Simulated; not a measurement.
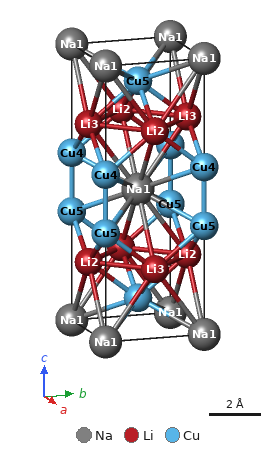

Solid NaLi2Cu2 (built on the ThCr2Si2 type), before the relaxation. A ball-and-stick model of the conventional cell (2 times the calculation's cell), seen slightly off an axis. Lengths and directions refer to the drawn axes.

Case: ThCr2Si2 type (I4/mmm, No. 139).

These are results of an electronic-structure code, DFT PBE, scalar-relativistic, plane waves, PAW, not measurements.

The input:
```yaml
crystal:
  lattice:
    - [-2.054583705, 2.054583705, 5.5806518029]
    - [2.054583705, -2.054583705, 5.5806518029]
    - [2.054583705, 2.054583705, -5.5806518029]
  atoms:
    - { symbol: Na, position: [0.0, 0.0, 0.0] }
    - { symbol: Li, position: [0.25, 0.75, 0.5] }
    - { symbol: Li, position: [0.75, 0.25, 0.5] }
    - { symbol: Cu, position: [0.6065904809, 0.6065904809, 0.0] }
    - { symbol: Cu, position: [0.3934095191, 0.3934095191, 0.0] }
basis:
  ecutwfc: 420
kpoints:
  mp_grid: { grid: [14, 14, 14] }
hamiltonian:
  xc: pbe
scf:
  occupations: { method: gaussian, width: 0.1 }
output:
  forces: true
  stress: true
  eigenvalues: true
relax:
  adjacent_minimum: "off"
  f_tol: 0.01
  max_steps: 80
  cell: { stress_tol: 0.05 }
```

Command:
```bash
dft run input.yaml --threads 1 --pin off --max-ram 2560MiB --backend cpu --events-out ev --progress --plain --runs-dir out
```

What does the optimiser find from here?

Answer. Over 2 accepted moves (3 points after the start) the energy falls by 0.6 meV per cell of the calculation. Largest force component: 0.015 eV/Å at the start, 0.0059 eV/Å at the end. Pressure: −0.01 GPa at the start and 0.01 GPa at the end. At 1 point the geometry stayed and the basis and grid were re-selected for the new cell (energy shift of less than 0.05 meV per cell of the calculation at most each time). The largest moves relative to the cell, 0.009 Å, are those of Cu4 and Cu5. Cu5 goes along +c. Li and Na stay in place. The volume changes by −0.2 %, with a = b 4.109 → 4.090 Å (−0.5 %), c 11.161 → 11.241 Å (+0.7 %). Among the contacts that change: Li2–Li3 2.906 → 2.892 Å, Na1–Cu4 3.140 → 3.127 Å, Na1–Li2 3.465 → 3.476 Å, Li2–Cu4 2.604 → 2.609 Å. The space group stays I4/mmm (No. 139).

History of the run:

| step | E − E(0), meV/atom | largest force component, eV/Å | pressure, GPa | volume, Å³/atom | note |
| --- | --- | --- | --- | --- | --- |
| 0 | 0.00 | 0.0145 | -0.01 | 18.846 |  |
| 1 | -0.06 | 0.0069 | -0.01 | 18.838 |  |
| 2 | -0.12 | 0.0059 | 0.01 | 18.806 |  |
| 3 | -0.12 | 0.0059 | 0.01 | 18.806 | same geometry, new basis |

Final geometry:

```
CELL_PARAMETERS angstrom
-2.04511 2.04511 5.62050
2.04511 -2.04511 5.62050
2.04511 2.04511 -5.62050
ATOMIC_POSITIONS crystal
Na 0.00000 0.00000 0.00000
Li 0.25000 0.75000 0.50000
Li 0.75000 0.25000 0.50000
Cu 0.60582 0.60582 0.00000
Cu 0.39418 0.39418 0.00000
```

Cost: the PBE cell relaxation behind this (5 atoms in its input) took 2.5 min of wall time on one thread of Arm Neoverse V2, with a peak memory of 0.75 GiB. The host was shared, so the time is rough. The program was a development build.
